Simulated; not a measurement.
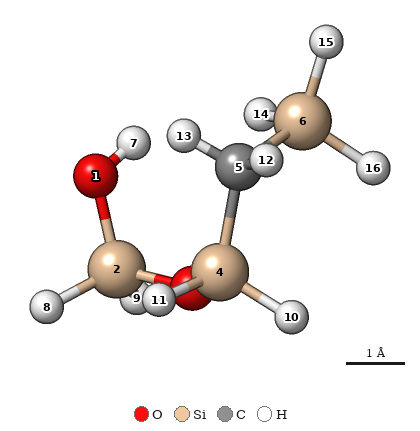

*The starting structure (ball-and-stick view, seen at a tilt; atoms are numbered from 1 in the order of the input).*

## Run report: CH$_{10}$O$_{2}$Si$_{3}$, nudged elastic band (part 1 of 2)

System: CH$_{10}$O$_{2}$Si$_{3}$.
Method: RKS PBE0/6-31G*.

The run did not end well. It belongs to a series of runs on one base structure; here: band between the two ends.

Input file:
```yaml
crystal:
  periodic: [false, false, false]
  atoms:
    - { symbol: O, position_ang: [0.796349, 1.712409, 1.605419] }
    - { symbol: Si, position_ang: [-0.661281, 1.068222, 2.057579] }
    - { symbol: O, position_ang: [-1.190667, -0.070785, 0.987176] }
    - { symbol: Si, position_ang: [-0.609974, -1.466116, 0.3003] }
    - { symbol: C, position_ang: [0.791312, -1.08651, -0.885052] }
    - { symbol: Si, position_ang: [0.416568, 0.287202, -2.114594] }
    - { symbol: H, position_ang: [0.789083, 2.232776, 0.792477] }
    - { symbol: H, position_ang: [-0.403823, 0.457944, 3.383768] }
    - { symbol: H, position_ang: [-1.727181, 2.101126, 2.109864] }
    - { symbol: H, position_ang: [-1.736401, -2.100927, -0.434237] }
    - { symbol: H, position_ang: [-0.13762, -2.395033, 1.368729] }
    - { symbol: H, position_ang: [1.02915, -2.00386, -1.441831] }
    - { symbol: H, position_ang: [1.688288, -0.815133, -0.313221] }
    - { symbol: H, position_ang: [0.365548, 1.612151, -1.425957] }
    - { symbol: H, position_ang: [1.467774, 0.374592, -3.168792] }
    - { symbol: H, position_ang: [-0.900126, 0.06934, -2.777329] }
basis:
  gaussian: { orbitals: "6-31G*" }
hamiltonian:
  xc: pbe0
neb:
  order_check: false
  images: 9
  f_tol: 0.03
  max_iterations: 29
  final_atoms:
    - { symbol: O, position_ang: [-0.07196109, 1.80359668, 3.09255477] }
    - { symbol: Si, position_ang: [-1.44644948, 0.89989753, 2.61207763] }
    - { symbol: O, position_ang: [-0.29736005, 0.39388006, 0.86632483] }
    - { symbol: Si, position_ang: [-0.26123469, -1.2458985, 0.37179317] }
    - { symbol: C, position_ang: [0.77173039, -1.38352443, -1.17882552] }
    - { symbol: Si, position_ang: [0.55548163, 0.0629647, -2.37479589] }
    - { symbol: H, position_ang: [-0.07938935, 2.71832109, 2.78574303] }
    - { symbol: H, position_ang: [0.5301771, 0.77523317, 1.20892143] }
    - { symbol: H, position_ang: [-2.1481907, 2.00829569, 1.80181339] }
    - { symbol: H, position_ang: [-1.68293679, -1.56122117, 0.1082439] }
    - { symbol: H, position_ang: [0.2828519, -2.07647373, 1.47690464] }
    - { symbol: H, position_ang: [0.48557544, -2.31190091, -1.69212196] }
    - { symbol: H, position_ang: [1.83489071, -1.48180965, -0.92546211] }
    - { symbol: H, position_ang: [1.20822907, 1.28363908, -1.82575639] }
    - { symbol: H, position_ang: [1.18490334, -0.25351771, -3.68821142] }
    - { symbol: H, position_ang: [-0.88931843, 0.34591611, -2.5949045] }
  initial_path:
    images:
      - { positions_ang: [[0.796349, 1.712409, 1.605419], [-0.661281, 1.068222, 2.057579], [-1.190667, -0.070785, 0.987176], [-0.609974, -1.466116, 0.3003], [0.791312, -1.08651, -0.885052], [0.416568, 0.287202, -2.114594], [0.789083, 2.232776, 0.792477], [-0.403823, 0.457944, 3.383768], [-1.727181, 2.101126, 2.109864], [-1.736401, -2.100927, -0.434237], [-0.13762, -2.395033, 1.368729], [1.02915, -2.00386, -1.441831], [1.688288, -0.815133, -0.313221], [0.365548, 1.612151, -1.425957], [1.467774, 0.374592, -3.168792], [-0.900126, 0.06934, -2.777329]] }
      - { positions_ang: [[0.63168435, 1.86209978, 1.81692829], [-0.69908964, 1.06555299, 2.1344957], [-0.99727404, 0.00457026, 1.01241656], [-0.55519013, -1.38887162, 0.29234037], [0.79746937, -1.13743517, -0.92955524], [0.43098269, 0.22482224, -2.16340391], [0.73141048, 2.34194132, 1.01480464], [-0.27597761, 0.44899904, 3.1655399], [-1.83820892, 1.94572218, 2.13855124], [-1.74838579, -1.90600981, -0.39449332], [-0.17037513, -2.36177171, 1.33989344], [0.97045858, -2.06807739, -1.45523338], [1.70917361, -0.89770534, -0.39491423], [0.42169762, 1.55792822, -1.4999376], [1.4632009, 0.25669315, -3.23043632], [-0.89457735, 0.02893985, -2.80269714]] }
      - { positions_ang: [[0.4670197, 2.01179056, 2.02843758], [-0.73689828, 1.06288398, 2.2114124], [-0.80388108, 0.07992551, 1.03765712], [-0.50040626, -1.31162723, 0.28438073], [0.80362674, -1.18836034, -0.97405849], [0.44539738, 0.16244248, -2.21221382], [0.67373797, 2.45110665, 1.23713228], [-0.14813222, 0.44005408, 2.9473118], [-1.94923684, 1.79031837, 2.16723849], [-1.76037058, -1.71109262, -0.35474964], [-0.20313026, -2.32851041, 1.31105789], [0.91176716, -2.13229478, -1.46863575], [1.73005922, -0.98027769, -0.47660745], [0.47784724, 1.50370544, -1.5739182], [1.45862779, 0.1387943, -3.29208063], [-0.8890287, -0.0114603, -2.82806529]] }
      - { positions_ang: [[0.30235505, 2.16148134, 2.23994687], [-0.77470691, 1.06021497, 2.2883291], [-0.61048812, 0.15528077, 1.06289768], [-0.44562239, -1.23438285, 0.2764211], [0.80978411, -1.23928551, -1.01856173], [0.45981208, 0.10006272, -2.26102373], [0.61606545, 2.56027197, 1.45945992], [-0.02028683, 0.43110913, 2.7290837], [-2.06026476, 1.63491455, 2.19592573], [-1.77235536, -1.51617543, -0.31500596], [-0.23588539, -2.29524912, 1.28222233], [0.85307574, -2.19651217, -1.48203813], [1.75094484, -1.06285003, -0.55830068], [0.53399685, 1.44948265, -1.64789881], [1.45405469, 0.02089544, -3.35372495], [-0.88348005, -0.05186045, -2.85343343]] }
      - { positions_ang: [[0.1376904, 2.31117212, 2.45145615], [-0.81251555, 1.05754596, 2.36524581], [-0.41709516, 0.23063603, 1.08813824], [-0.39083852, -1.15713847, 0.26846146], [0.81594148, -1.29021068, -1.06306497], [0.47422677, 0.03768296, -2.30983364], [0.55839294, 2.6694373, 1.68178755], [0.10755857, 0.42216417, 2.51085559], [-2.17129268, 1.47951073, 2.22461297], [-1.78434015, -1.32125824, -0.27526229], [-0.26864052, -2.26198782, 1.25338677], [0.79438433, -2.26072956, -1.49544051], [1.77183045, -1.14542237, -0.6399939], [0.59014647, 1.39525987, -1.72187941], [1.44948159, -0.09700341, -3.41536926], [-0.87793141, -0.0922606, -2.87880157]] }
      - { positions_ang: [[-0.02697425, 2.4608629, 2.66296544], [-0.85032419, 1.05487695, 2.44216251], [-0.2237022, 0.30599129, 1.1133788], [-0.33605465, -1.07989408, 0.26050183], [0.82209885, -1.34113584, -1.10756822], [0.48864146, -0.0246968, -2.35864355], [0.50072042, 2.77860262, 1.90411519], [0.23540396, 0.41321921, 2.29262749], [-2.2823206, 1.32410692, 2.25330022], [-1.79632494, -1.12634105, -0.23551861], [-0.30139565, -2.22872653, 1.22455121], [0.73569291, -2.32494695, -1.50884289], [1.79271606, -1.22799471, -0.72168713], [0.64629609, 1.34103709, -1.79586001], [1.44490849, -0.21490226, -3.47701358], [-0.87238276, -0.13266075, -2.90416971]] }
      - { positions_ang: [[-0.03597161, 2.32940966, 2.74888331], [-0.96954925, 1.02388107, 2.47614553], [-0.23843377, 0.32356904, 1.063968], [-0.32109066, -1.11309497, 0.2827601], [0.81202516, -1.34961356, -1.12181968], [0.50200949, -0.0071645, -2.36187401], [0.38469847, 2.76654632, 2.08044076], [0.29435859, 0.485622, 2.07588628], [-2.25549462, 1.46094467, 2.16300285], [-1.77364731, -1.21331707, -0.16676611], [-0.18454614, -2.19827597, 1.2750219], [0.68566941, -2.32233774, -1.5454987], [1.80115099, -1.2787577, -0.76244212], [0.75868269, 1.32955749, -1.80183929], [1.39290746, -0.22262535, -3.51925315], [-0.87576989, -0.03694538, -2.84231667]] }
      - { positions_ang: [[-0.04496898, 2.19795641, 2.83480117], [-1.08877431, 0.99288519, 2.51012856], [-0.25316534, 0.34114679, 1.01455721], [-0.30612666, -1.14629585, 0.30501837], [0.80195146, -1.35809128, -1.13607114], [0.51537753, 0.0103678, -2.36510448], [0.26867651, 2.75449001, 2.25676633], [0.35331321, 0.55802479, 1.85914507], [-2.22866864, 1.59778243, 2.07270549], [-1.75096968, -1.3002931, -0.0980136], [-0.06769663, -2.16782541, 1.32549259], [0.63564592, -2.31972854, -1.58215452], [1.80958592, -1.32952069, -0.80319712], [0.87106928, 1.31807789, -1.80781856], [1.34090643, -0.23034844, -3.56149271], [-0.87915703, 0.05876999, -2.78046363]] }
      - { positions_ang: [[-0.05396635, 2.06650317, 2.92071904], [-1.20799937, 0.9618893, 2.54411158], [-0.26789691, 0.35872455, 0.96514642], [-0.29116267, -1.17949674, 0.32727663], [0.79187777, -1.366569, -1.1503226], [0.52874556, 0.0279001, -2.36833495], [0.15265456, 2.7424337, 2.4330919], [0.41226784, 0.63042759, 1.64240385], [-2.20184266, 1.73462018, 1.98240812], [-1.72829205, -1.38726912, -0.0292611], [0.04915288, -2.13737485, 1.37596327], [0.58562243, -2.31711933, -1.61881033], [1.81802085, -1.38028368, -0.84395212], [0.98345588, 1.30659828, -1.81379784], [1.2889054, -0.23807153, -3.60373228], [-0.88254416, 0.15448537, -2.71861059]] }
      - { positions_ang: [[-0.06296372, 1.93504992, 3.0066369], [-1.32722442, 0.93089342, 2.57809461], [-0.28262848, 0.3763023, 0.91573562], [-0.27619868, -1.21269762, 0.3495349], [0.78180408, -1.37504672, -1.16457406], [0.54211359, 0.0454324, -2.37156542], [0.0366326, 2.7303774, 2.60941746], [0.47122247, 0.70283038, 1.42566264], [-2.17501668, 1.87145794, 1.89211075], [-1.70561442, -1.47424515, 0.0394914], [0.16600239, -2.10692429, 1.42643396], [0.53559894, -2.31451012, -1.65546615], [1.82645578, -1.43104666, -0.88470712], [1.09584248, 1.29511868, -1.81977711], [1.23690437, -0.24579462, -3.64597185], [-0.8859313, 0.25020074, -2.65675754]] }
      - { positions_ang: [[-0.07196109, 1.80359668, 3.09255477], [-1.44644948, 0.89989753, 2.61207763], [-0.29736005, 0.39388006, 0.86632483], [-0.26123469, -1.2458985, 0.37179317], [0.77173039, -1.38352443, -1.17882552], [0.55548163, 0.0629647, -2.37479589], [-0.07938935, 2.71832109, 2.78574303], [0.5301771, 0.77523317, 1.20892143], [-2.1481907, 2.00829569, 1.80181339], [-1.68293679, -1.56122117, 0.1082439], [0.2828519, -2.07647373, 1.47690464], [0.48557544, -2.31190091, -1.69212196], [1.83489071, -1.48180965, -0.92546211], [1.20822907, 1.28363908, -1.82575639], [1.18490334, -0.25351771, -3.68821142], [-0.88931843, 0.34591611, -2.5949045]] }
```

Run on 2 threads of Intel Xeon (Emerald Rapids), 16 GiB of memory available, shared host.

Command:
```bash
dft run input.yaml --threads 2 --pin off --max-ram 3072MiB --backend cpu --events-out ev --progress --plain --runs-dir out
```

Log:
```
Engine: dft, x86_64-unknown-linux-gnu
Functional definition: PBE0
  parameter a = 0.25
  parameter kappa = 0.804
  parameter beta = 0.06672455060314922
  exchange = (1 - a)*pbe_x(kappa = kappa, mu = beta*pi^2/3) + a*exact_x
  correlation = pbe_c(beta = beta)
1302 factors; integrals over basis functions are off by at most 7.0e-4 eV
mean field evaluation 1: about -28903.5517 eV, gradient 7.2e1 eV
mean field evaluation 2: about -28892.2810 eV, gradient 1.0e2 eV
mean field evaluation 4: about -28912.8914 eV, gradient 4.8e0 eV
mean field evaluation 8: about -28912.9685 eV, gradient 6.3e-2 eV
mean field evaluation 16: about -28912.9685 eV, gradient 1.5e-5 eV
mean field -28912.96846538 eV, -1062.5319931889 hartree, gradient 1.5e-5 eV, S^2 0.000000; 0 other end points of the search recorded, 0 dependent functions left out
the calculation of the forces begins
reference -28912.96850061 eV, -1062.5319944835 hartree; 37, 37 occupied and 85, 85 virtual orbitals, 1302 factors
1302 factors; integrals over basis functions are off by at most 6.9e-4 eV
mean field evaluation 32: about -28910.2179 eV, gradient 3.4e-5 eV
mean field -28910.21791577 eV, -1062.4309123550 hartree, gradient 3.4e-5 eV, S^2 0.000000; 0 other end points of the search recorded, 0 dependent functions left out
[... from here on the field's lines of each further geometry are left out, up to the last ...]
NEB iter   1: max|band force component| = 1.274e1 eV/Å  barrier→ = 6.2246 eV  barrier← = 3.4740 eV  Δτ_max = 0.1976 Å  (288 SCF iters)
NEB iter   2: max|band force component| = 5.445e0 eV/Å  barrier→ = 4.7137 eV  barrier← = 1.9631 eV  Δτ_max = 0.1981 Å  (264 SCF iters)
NEB iter   3: max|band force component| = 3.000e0 eV/Å  barrier→ = 4.1222 eV  barrier← = 1.3717 eV  Δτ_max = 0.1973 Å  (263 SCF iters)
NEB iter   4: max|band force component| = 1.210e0 eV/Å  barrier→ = 3.8013 eV  barrier← = 1.0507 eV  Δτ_max = 0.2000 Å  (258 SCF iters)
NEB iter   5: max|band force component| = 6.784e-1 eV/Å  barrier→ = 3.6073 eV  barrier← = 0.8568 eV  Δτ_max = 0.2000 Å  (262 SCF iters)
NEB iter   6: max|band force component| = 2.454e0 eV/Å  barrier→ = 3.3970 eV  barrier← = 0.6464 eV  Δτ_max = 0.1005 Å  (257 SCF iters)
NEB iter   7: max|band force component| = 5.552e-1 eV/Å  barrier→ = 3.2254 eV  barrier← = 0.4749 eV  Δτ_max = 0.2000 Å  (261 SCF iters)
NEB iter   8: max|band force component| = 9.583e-1 eV/Å  barrier→ = 3.0576 eV  barrier← = 0.3070 eV  Δτ_max = 0.0986 Å  (259 SCF iters)
NEB iter   9: max|band force component| = 4.306e-1 eV/Å  barrier→ = 2.9797 eV  barrier← = 0.2291 eV  CI = image 6  Δτ_max = 0.2000 Å  (251 SCF iters)
NEB iter  10: max|band force component| = 8.210e-1 eV/Å  barrier→ = 3.1472 eV  barrier← = 0.3966 eV  CI = image 6  Δτ_max = 0.1993 Å  (264 SCF iters)
NEB iter  11: max|band force component| = 9.660e-1 eV/Å  barrier→ = 3.2470 eV  barrier← = 0.4964 eV  CI = image 6  Δτ_max = 0.1996 Å  (260 SCF iters)
NEB iter  12: max|band force component| = 1.333e0 eV/Å  barrier→ = 3.3507 eV  barrier← = 0.6002 eV  CI = image 6  Δτ_max = 0.1995 Å  (258 SCF iters)
NEB iter  13: max|band force component| = 1.382e0 eV/Å  barrier→ = 3.3741 eV  barrier← = 0.6235 eV  CI = image 6  Δτ_max = 0.2000 Å  (252 SCF iters)
NEB iter  14: max|band force component| = 1.292e0 eV/Å  barrier→ = 3.4216 eV  barrier← = 0.6710 eV  CI = image 6  Δτ_max = 0.2000 Å  (256 SCF iters)
NEB iter  15: max|band force component| = 1.368e0 eV/Å  barrier→ = 3.4183 eV  barrier← = 0.6677 eV  CI = image 6  Δτ_max = 0.1993 Å  (252 SCF iters)
NEB iter  16: max|band force component| = 1.338e0 eV/Å  barrier→ = 3.4202 eV  barrier← = 0.6696 eV  CI = image 6  Δτ_max = 0.1984 Å  (259 SCF iters)
NEB iter  17: max|band force component| = 1.396e0 eV/Å  barrier→ = 3.4276 eV  barrier← = 0.6771 eV  CI = image 6  Δτ_max = 0.2000 Å  (256 SCF iters)
NEB iter  18: max|band force component| = 6.570e-1 eV/Å  barrier→ = 3.6174 eV  barrier← = 0.8668 eV  CI = image 6  Δτ_max = 0.2000 Å  (261 SCF iters)
NEB iter  19: max|band force component| = 7.267e-1 eV/Å  barrier→ = 3.6836 eV  barrier← = 0.9331 eV  CI = image 6  Δτ_max = 0.1007 Å  (259 SCF iters)
NEB iter  20: max|band force component| = 3.857e-1 eV/Å  barrier→ = 3.6507 eV  barrier← = 0.9001 eV  CI = image 6  Δτ_max = 0.1001 Å  (261 SCF iters)
NEB iter  21: max|band force component| = 1.516e-1 eV/Å  barrier→ = 3.6417 eV  barrier← = 0.8912 eV  CI = image 6  Δτ_max = 0.2000 Å  (260 SCF iters)
NEB iter  22: max|band force component| = 1.790e-1 eV/Å  barrier→ = 3.6384 eV  barrier← = 0.8879 eV  CI = image 6  Δτ_max = 0.1003 Å  (264 SCF iters)
NEB iter  23: max|band force component| = 2.435e-1 eV/Å  barrier→ = 3.6338 eV  barrier← = 0.8833 eV  CI = image 6  Δτ_max = 0.0501 Å  (261 SCF iters)
NEB iter  24: max|band force component| = 9.310e-2 eV/Å  barrier→ = 3.6308 eV  barrier← = 0.8803 eV  CI = image 6  Δτ_max = 0.1004 Å  (258 SCF iters)
NEB iter  25: max|band force component| = 2.479e-1 eV/Å  barrier→ = 3.6247 eV  barrier← = 0.8742 eV  CI = image 6  Δτ_max = 0.0503 Å  (260 SCF iters)
NEB iter  26: max|band force component| = 1.025e-1 eV/Å  barrier→ = 3.6219 eV  barrier← = 0.8714 eV  CI = image 6  Δτ_max = 0.1005 Å  (265 SCF iters)
NEB iter  27: max|band force component| = 1.496e-1 eV/Å  barrier→ = 3.6165 eV  barrier← = 0.8659 eV  CI = image 6  Δτ_max = 0.0502 Å  (261 SCF iters)
NEB iter  28: max|band force component| = 1.193e-1 eV/Å  barrier→ = 3.6139 eV  barrier← = 0.8633 eV  CI = image 6  Δτ_max = 0.0503 Å  (255 SCF iters)
the calculation of the forces begins
reference -28910.17990421 eV, -1062.4295154558 hartree; 37, 37 occupied and 85, 85 virtual orbitals, 1302 factors
these checks for a lower state are left out or cut short: starts, cluster_reference, orbital_swaps, neighbouring_geometries, increment
1302 factors; integrals over basis functions are off by at most 6.8e-4 eV
mean field -28910.18743638 eV, -1062.4297922581 hartree, gradient 1.2e-5 eV, S^2 0.000000; 0 other end points of the search recorded, 0 dependent functions left out
the calculation of the forces begins
reference -28910.18747086 eV, -1062.4297935253 hartree; 37, 37 occupied and 85, 85 virtual orbitals, 1302 factors
NEB iter  29: max|band force component| = 8.672e-2 eV/Å  barrier→ = 3.6114 eV  barrier← = 0.8609 eV  CI = image 6  Δτ_max = 0.0503 Å  (262 SCF iters)
```

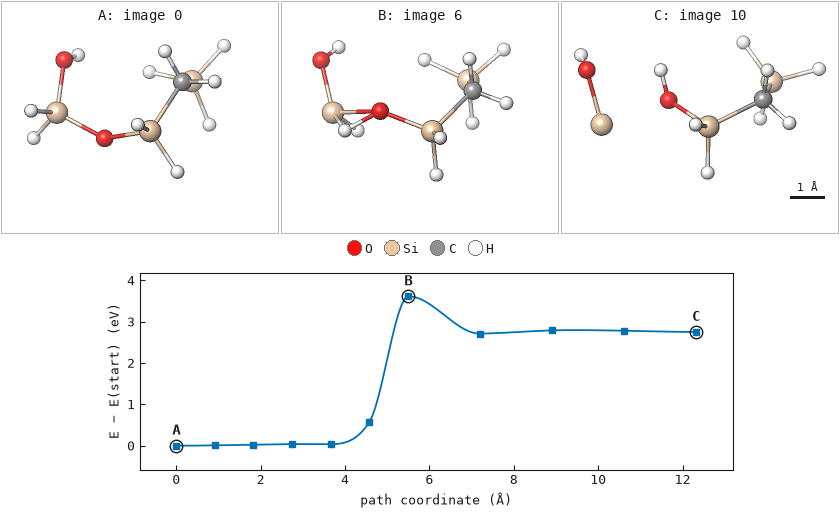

*Images of the last band (counted from 0; ball-and-stick, seen at a tilt) above the energy along the path; the line is a cubic interpolation that uses the forces.*

The highest image is number 6, 3.611 eV above the start and 0.861 eV above the end (the climbing image); the end lies 2.751 eV above the start. The path is 12.32 Å long. The band had not converged after 29 iterations.

The PBE0/6-31G* path search behind this (16 atoms in its input) lasted 15 min of wall time on 2 threads of Intel Xeon Platinum 8559C (Emerald Rapids). The machine was shared, and the program was a development build.
